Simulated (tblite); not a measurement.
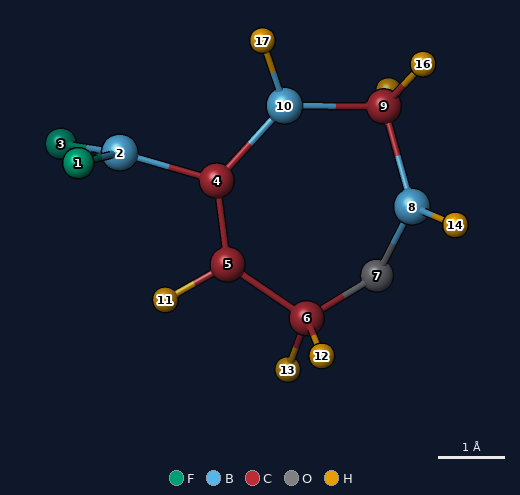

C4H7B3F2O, before the relaxation. A ball-and-stick model, seen face on.

Theory: tblite, GFN2-xTB geometry optimisation, gas phase.

```xyz
17

F     3.1461   -0.3930    1.4954
B     2.4862   -0.6450    0.2170
F     3.3699   -0.8372   -0.8974
C     0.9892   -0.2450    0.0927
C     0.7978    1.0264   -0.2049
C    -0.4334    1.8214   -0.4311
O    -1.5139    1.1209   -0.8879
B    -2.0196    0.1078    0.0095
C    -1.5688   -1.4333   -0.0619
B    -0.0325   -1.3955    0.3618
H     1.7441    1.5771   -0.3286
H    -0.6561    2.4543    0.4584
H    -0.1692    2.5651   -1.2287
H    -2.6727    0.4388    0.9511
H    -1.6574   -1.7455   -1.1369
H    -2.1471   -2.0498    0.6325
H     0.3305   -2.3555    0.9491
```

**What does the optimiser find from here?**

After 286 geometry steps the energy has fallen by 189.8 kJ/mol. The largest move after the best rigid fit is that of F1, 1.62 Å. Largest moves by element: F 1.62 Å, H 1.24 Å, O 1.17 Å, B 0.45 Å, C 0.33 Å. Some distances before and after: F1–B2 1.461 → 1.320 Å, O7–B8 1.445 → 1.325 Å, B2–F3 1.435 → 1.326 Å, C6–O7 1.366 → 1.409 Å. Bond angles that change, for instance: C6–O7–B8 115.4° → 127.1°, C4–B10–C9 127.0° → 118.3°, C9–B10–H17 114.1° → 121.9°. Among other motions, torsion angles change about C6–O7 by about 115°, O7–B8 by about 100°, B2–C4 by about 85°. The run took 3.8 s on 1 thread of Arm Neoverse N1, on a shared host.

Step by step:

| step | E − E(0), kJ/mol |
| --- | --- |
| 0 | 0.00 |
| 1 | -55.08 |
| 2 | -70.35 |
| 3 | -78.12 |
| 4 | -81.92 |
| 5 | -84.27 |
| 6 | -85.46 |
| 7 | -86.67 |
| 8 | -87.77 |
| 9 | -89.01 |
| 10 | -89.98 |
| 25 | -98.00 |
| 39 | -101.47 |
| 54 | -104.13 |
| 68 | -107.79 |
| 83 | -112.94 |
| 97 | -117.18 |
| 112 | -113.02 |
| 126 | -117.45 |
| 141 | -113.19 |
| 155 | -114.00 |
| 170 | -114.30 |
| 184 | -113.44 |
| 199 | -113.47 |
| 213 | -126.26 |
| 228 | -179.90 |
| 242 | -183.53 |
| 257 | -185.36 |
| 271 | -189.49 |
| 286 | -189.81 |

Final geometry:

```xyz
17

F     2.9616   -1.8270    0.7696
B     2.5700   -0.6643    0.2814
F     3.5792    0.1033   -0.1058
C     1.0793   -0.2349    0.1530
C     0.8432    1.0015   -0.3340
C    -0.4712    1.6871   -0.5452
O    -1.5638    1.3188    0.2648
B    -2.0380    0.0974    0.4596
C    -1.3876   -1.2045   -0.2125
B    -0.0452   -1.2333    0.5716
H     1.6799    1.6289   -0.6238
H    -0.3363    2.7655   -0.3966
H    -0.7507    1.5337   -1.5999
H    -2.9656    0.0403    1.1738
H    -1.2551   -0.9980   -1.2744
H    -2.0170   -2.0809   -0.0969
H     0.1103   -1.9215    1.5052
```

After the run, drawn alike:

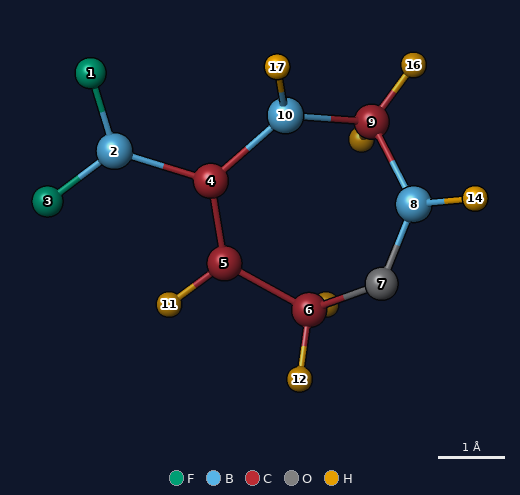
